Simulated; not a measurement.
# NiCl2: one candidate of a structure search, part 3 of 4

Where does this trial cell of NiCl2 go when cell and atoms are let free?

DFT PBE, scalar-relativistic, plane waves, PAW.

## 5. Relaxation on the finer mesh

The end of the coarse run is made exact in the group found at a tolerance of 0.06 Å and reduced to its primitive cell.

input.yaml reads:

```yaml
crystal:
  lattice:
    - [0.0, 3.0538534679, 3.0538534679]
    - [3.0538534679, 0.0, 3.0538534679]
    - [3.0538534679, 3.0538534679, 0.0]
  atoms:
    - { symbol: Ni, position: [0.5, 0.5, 0.5], spin: 1.57 }
    - { symbol: Cl, position: [0.25, 0.25, 0.25], spin: 0.3 }
    - { symbol: Cl, position: [0.75, 0.75, 0.75], spin: 0.3 }
basis:
  ecutwfc: 420
kpoints:
  mp_grid: { grid: [14, 14, 14] }
hamiltonian:
  xc: pbe
scf:
  occupations: { method: gaussian, width: 0.1 }
output:
  forces: true
  stress: true
  eigenvalues: true
  populations: true
  write_density: true
  write_potential: true
  elf: true
  volumetric_format: npy
magnetization:
  spin_polarized: true
relax:
  adjacent_minimum: "off"
  f_tol: 0.01
  max_steps: 80
  cell: { stress_tol: 0.05 }
```

Started as:

```sh
$ dft run input.yaml --threads 1 --pin off --max-ram 2048MiB --backend cpu --events-out ev --progress --plain --runs-dir out
```

What it wrote:

```text
Warning: RAYON_NUM_THREADS=1 ignored (pool sized by the plan → 1); use --threads N
Engine: dft, x86_64-unknown-linux-gnu
Pseudopotentials: kind: paw
Pseudopotential: Ni, paw, valence charge 18, recommended cutoff 420 eV (normal), Ni.paw
Pseudopotential: Cl, paw, valence charge 7, recommended cutoff 420 eV (normal), Cl.paw
Functional definition: PBE
  parameter kappa = 0.804
  parameter beta = 0.06672455060314922
  exchange = pbe_x(kappa = kappa, mu = beta*pi^2/3)
  correlation = pbe_c(beta = beta)
Crystal: 3 atoms, lattice volume = 56.961 Å³
Basis set: ecut = 420 eV, 1139 PW (Γ), exchange–correlation on 60×60×60 points (8 copies of the dense FFT grid, shifted against one another)
Bands: 22, of which v1, the nominal top of the filled ones, is band 16 counted from 1 (15 counted from 0)
Symmetry: 48 space group operations
Space group: Fm-3m (ITA 225), of the structure as read, at distance tolerance 3.8e-5 Å
Magnetic group: BNS 225.116 (UNI 1618), of the structure as read, at distance tolerance 3.8e-5 Å
k-points: 104 of 2744
Non-local potential: Ni, projectors of the file, l = 0: 3, l = 1: 2, l = 2: 3, l = 3: 1
Non-local potential: Cl, projectors of the file, l = 0: 2, l = 1: 2, l = 2: 2
PAW form: soft (Blöchl's): semilocal exchange-correlation on the pseudo side does not see the compensation charge
PAW one-centre angular grid: Ni, 590 points (default); XC on 64 Gauss nodes
PAW one-centre angular grid: Cl, 110 points (default); XC on 64 Gauss nodes
Initial density: superposition of atomic densities (chi_scale 0.1, normalization cell, long waves kept (reshape's long-wave potential 0.00 eV rms))
Starting moments: Σ|m| = 2.17 μB on 3 of 3 sites
Initial wavefunctions: pseudopotential atomic-orbital guess
Functional: x = pbe(κ = 0.804, μ = 0.2195149727645171), c = pbe(β = 0.06672455060314922)
SCF iter   1: F=—  HF=-8000.131231 eV  |F-HF|=—  |Δ(HF+E_count)|=         —  Δρ=1.82e-1 (↑8.11e-2 ↓1.82e-1)  dr2=3.33e1  dr2_m=1.41e0  M=1.411 μB ∫|m|=1.418 μB  β_m=0.30  ethr=3.10e-3  ⟨swp⟩=5.2  Hψ=19309  notcnv=0
Mixer restart at iter 1: flushing history
preconditioner: auto → Kerker (q_TF=auto, 2.478 Å⁻¹)  [metal: Δε(μ)=0.003 eV  Ē_g=11.026 eV  σ=0.100 eV  W_gap=0.02  n_scr=14 (ndim 8)  ℏωp=24.1 eV  f_vac=0.049  D(μ)=6.09/eV (n_scr^D=64)]
spin=Collinear: Kerker preconditioning applied to the charge; magnetization (m = ρ↑ − ρ↓) channel mixes plain (no charge-response kernel on spin).
SCF iter   2: F=—  HF=-7999.156695 eV  |F-HF|=—  |Δ(HF+E_count)|=   9.75e-1  Δρ=3.58e-2 (↑2.32e-2 ↓3.58e-2)  dr2=2.97e0  dr2_m=6.03e-2  M=1.923 μB ∫|m|=1.937 μB  β_m=0.33  ethr=3.10e-3  ⟨swp⟩=3.1  Hψ=12920  notcnv=0  defer=227
SCF iter   3: F=—  HF=-7998.880346 eV  |F-HF|=—  |Δ(HF+E_count)|=   2.76e-1  Δρ=2.26e-2 (↑1.72e-2 ↓2.26e-2)  dr2=1.39e0  dr2_m=2.79e-2  M=1.972 μB ∫|m|=1.996 μB  β_m=0.51  ethr=3.10e-3  ⟨swp⟩=2.0  Hψ=7126  notcnv=0  defer=220
SCF iter   4: F=—  HF=-7998.610686 eV  |F-HF|=—  |Δ(HF+E_count)|=   2.70e-1  Δρ=2.22e-2 (↑6.84e-3 ↓2.22e-2)  dr2=2.10e-1  dr2_m=4.45e-2  M=2.000 μB ∫|m|=2.059 μB  β_m=0.75  ethr=3.10e-3  ⟨swp⟩=3.0  Hψ=8339  notcnv=0  defer=220
SCF iter   5: F=—  HF=-7998.833680 eV  |F-HF|=—  |Δ(HF+E_count)|=         —  Δρ=1.01e-2 (↑5.43e-3 ↓1.01e-2)  dr2=2.36e-2  dr2_m=2.85e-2  M=2.000 μB ∫|m|=2.055 μB  β_m=0.75  ethr=6.55e-4  ⟨swp⟩=3.0  Hψ=9825  notcnv=0  defer=212
Mixer restart at iter 5: flushing history
SCF iter   6: F=—  HF=-7998.857979 eV  |F-HF|=—  |Δ(HF+E_count)|=   2.43e-2  Δρ=4.29e-3 (↑4.29e-3 ↓2.18e-3)  dr2=8.17e-3  dr2_m=3.97e-3  M=2.000 μB ∫|m|=2.058 μB  β_m=0.88  ethr=7.39e-5  ⟨swp⟩=2.5  Hψ=8827  notcnv=0  defer=212
SCF iter   7: F=—  HF=-7998.867838 eV  |F-HF|=—  |Δ(HF+E_count)|=   9.86e-3  Δρ=7.80e-3 (↑3.12e-3 ↓7.80e-3)  dr2=4.58e-2  dr2_m=3.12e-3  M=2.000 μB ∫|m|=2.060 μB  β_m=0.70  ethr=2.55e-5  ⟨swp⟩=2.0  Hψ=10155  notcnv=0  defer=209  recentre
SCF iter   8: F=—  HF=-7998.858756 eV  |F-HF|=—  |Δ(HF+E_count)|=   9.08e-3  Δρ=9.05e-4 (↑6.11e-4 ↓9.05e-4)  dr2=9.49e-4  dr2_m=5.21e-5  M=2.000 μB ∫|m|=2.059 μB  β_m=0.85  ethr=2.55e-5  ⟨swp⟩=2.0  Hψ=9132  notcnv=0  defer=208
SCF iter   9: F=—  HF=-7998.860080 eV  |F-HF|=—  |Δ(HF+E_count)|=   1.32e-3  Δρ=1.20e-3 (↑3.91e-4 ↓1.20e-3)  dr2=1.14e-3  dr2_m=1.07e-4  M=2.000 μB ∫|m|=2.059 μB  β_m=0.93  ethr=2.97e-6  ⟨swp⟩=2.0  Hψ=7637  notcnv=0  defer=208
SCF iter  10: F=—  HF=-7998.860418 eV  |F-HF|=—  |Δ(HF+E_count)|=   3.38e-4  Δρ=3.96e-4 (↑1.22e-4 ↓3.96e-4)  dr2=1.23e-4  dr2_m=2.01e-5  M=2.000 μB ∫|m|=2.059 μB  β_m=0.96  ethr=2.97e-6  ⟨swp⟩=2.0  Hψ=6406  notcnv=0  defer=208
SCF iter  11: F=—  HF=-7998.860581 eV  |F-HF|=—  |Δ(HF+E_count)|=   1.63e-4  Δρ=1.10e-4 (↑3.76e-5 ↓1.10e-4)  dr2=1.44e-5  dr2_m=1.79e-6  M=2.000 μB ∫|m|=2.059 μB  β_m=0.98  ethr=3.84e-7  ⟨swp⟩=2.0  Hψ=6830  notcnv=0  defer=208
SCF iter  12: F=—  HF=-7998.860630 eV  |F-HF|=—  |Δ(HF+E_count)|=   4.88e-5  Δρ=3.61e-5 (↑1.04e-5 ↓3.61e-5)  dr2=1.47e-6  dr2_m=1.05e-7  M=2.000 μB ∫|m|=2.059 μB  β_m=0.99  ethr=4.50e-8  ⟨swp⟩=2.0  Hψ=6213  notcnv=0  defer=208
SCF iter  13: F=—  HF=-7998.860630 eV  |F-HF|=—  |Δ(HF+E_count)|=   6.55e-7  Δρ=4.60e-6 (↑2.38e-6 ↓4.60e-6)  dr2=1.84e-8  dr2_m=9.95e-10  M=2.000 μB ∫|m|=2.059 μB  β_m=1.00  ethr=4.59e-9  ⟨swp⟩=2.0  Hψ=6505  notcnv=0  defer=208
SCF iter  14: F=-7998.860630 eV  HF=-7998.860630 eV  |F-HF|=1.03e-9  |Δ(HF+E_count)|=   2.34e-8  Δρ=1.92e-6 (↑6.20e-7 ↓1.92e-6)  dr2=3.06e-9  dr2_m=2.76e-10  M=2.000 μB ∫|m|=2.059 μB  ethr=5.76e-11  ⟨swp⟩=11.1  Hψ=31712  notcnv=0
SCF 1 converged in 14 iterations: F = -7998.860630 eV  dr2 = 3.06e-9
relax step   1: F+E_penalty+E_count = -7998.86063030 eV  Δ(F+E_penalty+E_count) = +0.000e0 eV  max|allowed force component| = 2.467e-17 eV/Å  Δτ_max = 0.0000 Å  P = +0.061 GPa  Ω = 56.961 Å³  (14 SCF iters, dr2 threshold 1.00e-7 eV, accepted)
Crystal: 3 atoms, lattice volume = 57.010 Å³
Initial density: handed on by an earlier stage of this run
Starting moments: Σ|m| = 2.17 μB on 3 of 3 sites; this step starts from the density that it was given
Initial wavefunctions: those handed on with the density
iter 1 solved again at ethr=2.87e-8 eV; its pass at ethr=3.10e-3 eV (dr2=9.19e-6 eV) is discarded
SCF iter   1: F=—  HF=-7998.860634 eV  |F-HF|=—  |Δ(HF+E_count)|=         —  Δρ=6.11e-5 (↑4.19e-5 ↓6.11e-5)  dr2=8.60e-6  dr2_m=8.89e-8  M=2.000 μB ∫|m|=2.059 μB  β_m=0.65  ethr=2.87e-8  ⟨swp⟩=2.7  Hψ=22966  notcnv=0
preconditioner: auto → none  [metal: Δε(μ)=0.010 eV  Ē_g=10.981 eV  σ=0.100 eV  W_gap=0.06  n_scr=8 (ndim 8)  ℏωp=24.1 eV  f_vac=0.076  D(μ)=2.19/eV (n_scr^D=14)]
SCF iter   2: F=—  HF=-7998.860638 eV  |F-HF|=—  |Δ(HF+E_count)|=   3.62e-6  Δρ=1.09e-4 (↑9.00e-5 ↓1.09e-4)  dr2=1.31e-5  dr2_m=7.06e-8  M=2.000 μB ∫|m|=2.059 μB  β_m=0.30  ethr=2.69e-8  ⟨swp⟩=2.0  Hψ=7949  notcnv=0
SCF iter   3: F=—  HF=-7998.860633 eV  |F-HF|=—  |Δ(HF+E_count)|=   4.20e-6  Δρ=1.43e-5 (↑1.16e-5 ↓1.43e-5)  dr2=3.32e-7  dr2_m=1.71e-8  M=2.000 μB ∫|m|=2.059 μB  β_m=0.45  ethr=2.69e-8  ⟨swp⟩=2.5  Hψ=7414  notcnv=0
SCF iter   4: F=—  HF=-7998.860634 eV  |F-HF|=—  |Δ(HF+E_count)|=   1.88e-7  Δρ=4.03e-6 (↑4.03e-6 ↓2.83e-6)  dr2=6.56e-9  dr2_m=2.67e-9  M=2.000 μB ∫|m|=2.059 μB  β_m=0.56  ethr=1.04e-9  ⟨swp⟩=2.4  Hψ=6553  notcnv=0
SCF iter   5: F=—  HF=-7998.860634 eV  |F-HF|=—  |Δ(HF+E_count)|=   4.10e-8  Δρ=1.32e-6 (↑1.32e-6 ↓8.56e-7)  dr2=3.80e-10  dr2_m=5.21e-10  M=2.000 μB ∫|m|=2.059 μB  β_m=0.69  ethr=2.05e-11  ⟨swp⟩=2.0  Hψ=7409  notcnv=0
SCF iter   6: F=—  HF=-7998.860634 eV  |F-HF|=—  |Δ(HF+E_count)|=   5.47e-9  Δρ=1.19e-6 (↑2.11e-7 ↓1.19e-6)  dr2=7.55e-10  dr2_m=1.74e-10  M=2.000 μB ∫|m|=2.059 μB  β_m=0.85  ethr=1.19e-12  ⟨swp⟩=2.0  Hψ=7249  notcnv=0
SCF iter   7: F=-7998.860634 eV  HF=-7998.860634 eV  |F-HF|=7.28e-12  |Δ(HF+E_count)|=   1.56e-9  Δρ=1.70e-7 (↑1.70e-7 ↓1.29e-7)  dr2=2.71e-11  dr2_m=7.88e-12  M=2.000 μB ∫|m|=2.059 μB  ethr=1.19e-12  ⟨swp⟩=4.0  Hψ=22632  notcnv=0
SCF 2 converged in 7 iterations: F = -7998.860634 eV  dr2 = 2.71e-11
relax step   2: F+E_penalty+E_count = -7998.86063367 eV  Δ(F+E_penalty+E_count) = -3.379e-6 eV  max|allowed force component| = 4.009e-17 eV/Å  Δτ_max = 0.0000 Å  P = +0.011 GPa  Ω = 57.010 Å³  energy of the carried Pulay correction = -7.684e-6 eV  (7 SCF iters, accepted)
Initial wavefunctions: pseudopotential atomic-orbital guess (no wavefunctions were taken with the density)
iter 1 solved again at ethr=3.60e-8 eV; its pass at ethr=3.10e-3 eV (dr2=1.15e-5 eV) is discarded
SCF iter   1: F=—  HF=-7998.860644 eV  |F-HF|=—  |Δ(HF+E_count)|=         —  Δρ=2.36e-6 (↑8.14e-7 ↓2.36e-6)  dr2=4.33e-9  dr2_m=4.06e-10  M=2.000 μB ∫|m|=2.059 μB  β_m=0.65  ethr=3.60e-8  ⟨swp⟩=3.3  Hψ=33711  notcnv=0
preconditioner: auto → none  [metal: Δε(μ)=0.010 eV  Ē_g=10.980 eV  σ=0.100 eV  W_gap=0.06  n_scr=8 (ndim 8)  ℏωp=24.1 eV  f_vac=0.076  D(μ)=2.19/eV (n_scr^D=14)]
SCF iter   2: F=—  HF=-7998.860643 eV  |F-HF|=—  |Δ(HF+E_count)|=   4.43e-7  Δρ=1.70e-6 (↑1.25e-6 ↓1.70e-6)  dr2=3.76e-9  dr2_m=3.20e-11  M=2.000 μB ∫|m|=2.059 μB  β_m=0.40  ethr=1.35e-11  ⟨swp⟩=2.6  Hψ=8277  notcnv=0
SCF iter   3: F=—  HF=-7998.860643 eV  |F-HF|=—  |Δ(HF+E_count)|=  9.19e-11  Δρ=7.46e-7 (↑6.53e-7 ↓7.46e-7)  dr2=6.04e-10  dr2_m=5.74e-12  M=2.000 μB ∫|m|=2.059 μB  β_m=0.40  ethr=1.17e-11  ⟨swp⟩=2.3  Hψ=7583  notcnv=0
SCF iter   4: F=—  HF=-7998.860643 eV  |F-HF|=—  |Δ(HF+E_count)|=  3.00e-11  Δρ=2.66e-7 (↑2.66e-7 ↓1.21e-7)  dr2=2.39e-11  dr2_m=7.99e-12  M=2.000 μB ∫|m|=2.059 μB  β_m=0.50  ethr=1.89e-12  ⟨swp⟩=1.1  Hψ=4614  notcnv=0
SCF iter   5: F=—  HF=-7998.860643 eV  |F-HF|=—  |Δ(HF+E_count)|=  1.85e-10  Δρ=2.79e-7 (↑1.22e-7 ↓2.79e-7)  dr2=2.63e-11  dr2_m=1.96e-11  M=2.000 μB ∫|m|=2.059 μB  β_m=0.75  ethr=1.00e-12  ⟨swp⟩=1.0  Hψ=4576  notcnv=0
SCF iter   6: F=—  HF=-7998.860643 eV  |F-HF|=—  |Δ(HF+E_count)|=  2.56e-10  Δρ=1.11e-7 (↑5.26e-8 ↓1.11e-7)  dr2=1.95e-11  dr2_m=9.40e-13  M=2.000 μB ∫|m|=2.059 μB  β_m=0.66  ethr=1.00e-12  ⟨swp⟩=2.0  Hψ=5635  notcnv=0
SCF iter   7: F=—  HF=-7998.860643 eV  |F-HF|=—  |Δ(HF+E_count)|=  1.00e-11  Δρ=4.16e-8 (↑2.93e-8 ↓4.16e-8)  dr2=6.11e-13  dr2_m=4.20e-13  M=2.000 μB ∫|m|=2.059 μB  β_m=0.83  ethr=1.00e-12  ⟨swp⟩=2.0  Hψ=5177  notcnv=0
SCF iter   8: F=-7998.860643 eV  HF=-7998.860643 eV  |F-HF|=1.27e-11  |Δ(HF+E_count)|=  9.09e-12  Δρ=1.72e-7 (↑5.09e-9 ↓1.72e-7)  dr2=1.73e-11  dr2_m=3.74e-12  M=2.000 μB ∫|m|=2.059 μB  ethr=1.00e-12  ⟨swp⟩=3.0  Hψ=16460  notcnv=0
SCF 3 converged in 8 iterations: F = -7998.860643 eV  dr2 = 1.73e-11
relax step   3: F+E_penalty+E_count = -7998.86064337 eV  Δ(F+E_penalty+E_count) = -9.695e-6 eV  max|allowed force component| = 2.621e-17 eV/Å  Δτ_max = 0.0000 Å  P = +0.010 GPa  Ω = 57.010 Å³  stress off target by 1.03e-2 GPa  SCF on the basis re-selected at this cell (its energy is not comparable with the rows above)  (8 SCF iters)
basis re-selected at this cell: Δ(F+E_penalty+E_count) = -9.695e-6 eV, ΔP = -0.000 GPa vs the last step (what re-selecting the basis moved, of the pressure what is left beyond the Pulay correction that the steps carried, after the strain that the cell walked since its last selection, with what the two solves' SCF thresholds leave and, on support functions, any second-order correction that the steps lacked; it is no measure of the basis error at this ecutwfc). This SCF's stress stands 1.03e-2 GPa from its target on what of the cell is left free (relax.cell.stress_tol is 5.00e-2 GPa) and its largest allowed force component is 2.62e-17 eV/Å (relax.f_tol is 1.00e-2 eV/Å): within both
SCF converged after 8 iterations
Magnetization: 2.0000 μB (17.0000 up, 15.0000 down)
Absolute magnetization: 2.0590 μB (∫|ρ↑−ρ↓|, with the PAW one-centre terms)
Spin contamination: 0.0041 ħ² per cell (⟨S²⟩ above its minimum at these occupations)
Per-site moments (μB) at R_I (Å): [(1.4235114349901314, 1.0912619065551499), (0.2733226497203625, 1.09126190655515), (0.2733226497203622, 1.0912619065551499)]
Free energy (F): -7998.860643 eV
Harris-Foulkes:  -7998.860643 eV  (|F-HF|=1.27e-11)
Internal energy: -7998.849671 eV  (E = F + TS)
E sigma→0 (E₀):  -7998.855157 eV
Entropy (-TS):   -0.010972 eV (-3.657 meV/atom)
Fermi energy:    6.732415 eV
--- Per-component energies (eV) ---
  E_band       = -488.363500
  E_kinetic    = 598.649778
  E_local      = -5426.933010  (includes V_loc(G=0)·N_el)
  E_nonlocal   = 704.681653
  E_hartree    = 2257.773871
  E_xc         = -294.738936
  E_vxc        = -347.625438  (∫ρ·V_xc dr)
  E_paw        = -2956.011328  (= ΣΔE_a)
  E_vpaw       = -532.684605  (= ΣTr[D̂ρ^β])
  E_aug_tail   = 0.000721  (compensation charges beyond the density's cutoff)
  E_ewald      = -2882.272422
  E_smearing   = -0.010972  (= −TS)
  E_closure    = -0.000000  (closes the sum)
  Σ components = -7998.860643   (vs F -7998.860643, Δ=0.00e0)
--- Forces (eV/Å), atoms counted from 1 ---
  atom   1  Ni     0.00000000    -0.00000000     0.00000000
  atom   2  Cl     0.00000000    -0.00000000    -0.00000000
  atom   3  Cl    -0.00000000     0.00000000    -0.00000000
  max |Σ_I F_I| component: 6.94e-18 eV/Å
--- Stress (GPa, compression-positive) ---
        0.010259      -0.000000      -0.000000
       -0.000000       0.010259      -0.000000
       -0.000000      -0.000000       0.010259
  P = ⅓ Tr σ = 0.0103 GPa (0.103 kbar)
--- Band table (eV; the first three rows and the last of 208) ---
  k-point 0 ↑: bands = ["-97.4456", "-57.8358", "-57.8358", "-57.8358", "-9.6089", "-7.2827", "1.7937", "1.7937", "1.7937", "4.6235", "4.6235", "4.8438", "4.8438", "4.8438", "5.3824", "5.3824", "5.3824", "9.2307", "12.0033", "12.0033", "12.0033", "15.2754"]
  k-point 1 ↑: bands = ["-97.4456", "-57.8358", "-57.8358", "-57.8358", "-9.5807", "-7.3148", "1.8140", "1.8140", "1.8392", "4.5240", "4.5240", "4.6233", "4.8687", "4.8687", "5.3946", "5.3946", "5.3967", "9.4077", "12.0491", "12.0980", "12.0980", "15.3719"]
  k-point 2 ↑: bands = ["-97.4456", "-57.8359", "-57.8358", "-57.8358", "-9.4976", "-7.4083", "1.8743", "1.8743", "1.9680", "4.1633", "4.3194", "4.3194", "4.8608", "4.8608", "5.3254", "5.4315", "5.4315", "9.8409", "12.2269", "12.3745", "12.3745", "15.6531"]
  k-point 103 ↓: bands = ["-95.7216", "-56.1535", "-56.1535", "-56.1534", "-8.1484", "-7.9878", "0.8493", "1.4320", "3.0344", "3.6820", "4.8077", "5.5559", "5.6617", "6.0064", "6.3195", "6.4621", "7.2842", "10.9945", "13.8471", "15.1154", "15.7375", "17.9653"]
--- Relaxed structure (2 steps of the walk, 2 accepted, 1 SCFs on fresh bases) ---
  F+E_penalty+E_count = -7998.86064337 eV   max|allowed force component| = 2.621e-17 eV/Å   (the final SCF, on the basis selected at the relaxed cell)
  cell:  # Å, volume = 57.0103 Å³
    - [-2.547686016447795e-35, 3.054741117604849, 3.054741117604849]
    - [3.054741117604849, -2.547686016447795e-35, 3.054741117604849]
    - [3.054741117604849, 3.054741117604849, 0.0]
  atoms:
    - { symbol: Ni, position: [0.5, 0.5, 0.5] }
    - { symbol: Cl, position: [0.25, 0.25, 0.25] }
    - { symbol: Cl, position: [0.75, 0.75, 0.75] }
--- Löwdin populations: 3 sites ---
  site symbol       q [e]    m [muB]
     0     Ni     17.0909     1.3711
     1     Cl      7.3760     0.3227
     2     Cl      7.3760     0.3227
  spilling = 0.004910 (of n_electrons = 32.000000)
```

It took 34 s on 1 thread of Intel Xeon Platinum 8488C (Sapphire Rapids), shared host; peak memory 0.62 GiB.

Step by step:

| step | E - E(step 1) (eV/cell) | largest force component (eV/Å) | pressure (GPa) | volume (Å³) |
| --- | --- | --- | --- | --- |
| 1 | 0.0000 | 0.0000 | 0.06 | 56.96 |
| 2 | 0.0000 | 0.0000 | 0.01 | 57.01 |
| 3 | 0.0000 | 0.0000 | 0.01 | 57.01 |

Step 1 is the start. Step 3 repeats the geometry before it on a plane-wave basis chosen anew for that cell, so its energy need not be comparable with the rows above.

Lengths and angles in the start's conventional setting:

|  | before | after | change |
| --- | --- | --- | --- |
| a (Å) | 6.108 | 6.109 | 0.0 % |
| b (Å) | 6.108 | 6.109 | 0.0 % |
| c (Å) | 6.108 | 6.109 | 0.0 % |
| volume (Å³/atom) | 18.99 | 19.00 | +0.1 % |
| shortest distance (Å) | 2.645 | 2.645 | 0.0 % |
| space group (0.01 Å) | Fm-3m | Fm-3m | same |

The run keeps the 48 symmetry operations of the start, so it could not have lowered the symmetry.

By site:

```
atom  moment in the atom's sphere (μB)  Löwdin electrons
 Ni1                              1.42             17.09
 Cl2                              0.27              7.38
 Cl3                              0.27              7.38
```

The Löwdin counts miss 0.16 of the 32 electrons, which the atomic orbitals do not span, so they are no charges.

Axes a, b and c in the maps are those of this run's conventional cell (a, b, c = 6.109, 6.109, 6.109 Å).

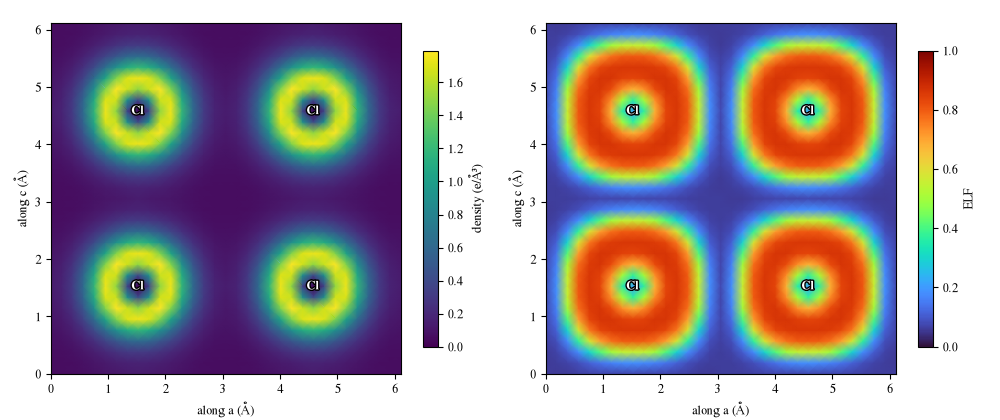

Density (left) and ELF (right) in a lattice plane of the grid's cell (edges 6.11 and 6.11 Å, at 0.250 of the third edge), which holds Cl. Only atoms in the plane are labelled. Both are smooth fields of the valence electrons: close to the nuclei they are not physical.

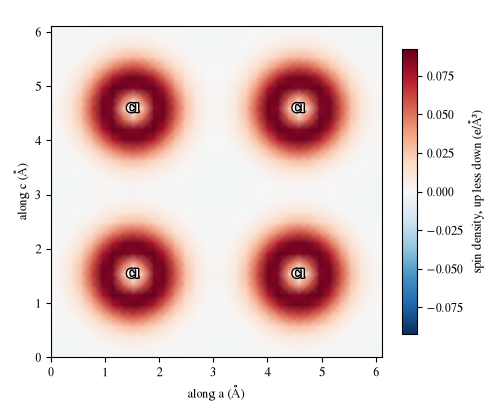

Spin density in a lattice plane of the grid's cell (edges 6.11 and 6.11 Å, at 0.250 of the third edge), which holds Cl.

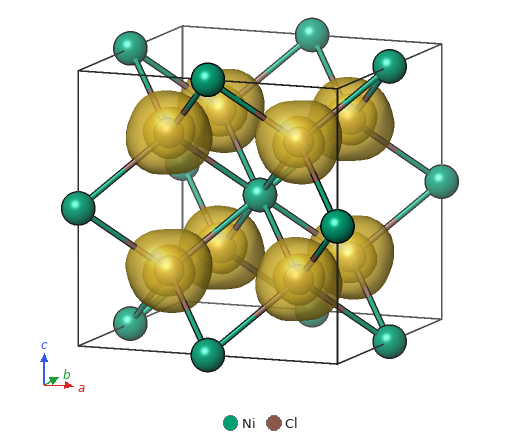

Surface of ELF = 0.83, drawn in one cell.

Maxima of ELF outside the ion cores: 0.89 in the shell around Cl, 0.8 Å from Cl.

(Continued in part 4 of 4.)
